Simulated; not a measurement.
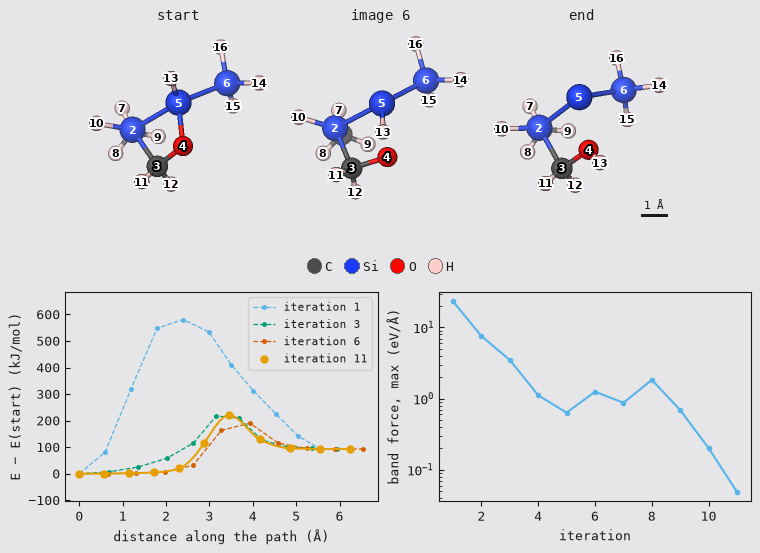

A nudged-elastic-band calculation for C$_{2}$H$_{10}$OSi$_{3}$. Images are numbered from 0 (start) to 10 (end). The plot follows the band through its iterations. The picture is a ball-and-stick view, seen from a free direction.

These are results of RKS r2SCAN-D4/6-31G, not measurements. Settings: 9 movable images; climbing image; force threshold 0.05 eV/Å; iteration limit 19; starting path through a guess of the saddle point.

Q: How did the profile develop, and is the result final?

A: The result is final at these settings. The band converged in 11 iterations. The largest component of the band force went from 23 to 0.049 eV/Å. The climbing image converged on the top of the path. Its vibrational analysis gives one imaginary mode (1219i cm⁻¹), as a transition state must have. The first iteration put the highest image at 580.9 kJ/mol. The energy climbs by 220.4 kJ/mol to image 6 and then falls by 127.4 kJ/mol, so the end point sits at +93.0 kJ/mol.

Limits of the set-up: the basis has no polarisation functions, which atoms past neon need.

Cost: 18 min on 2 threads of Arm Neoverse N1, on a shared host, peak memory 0.19 GiB.
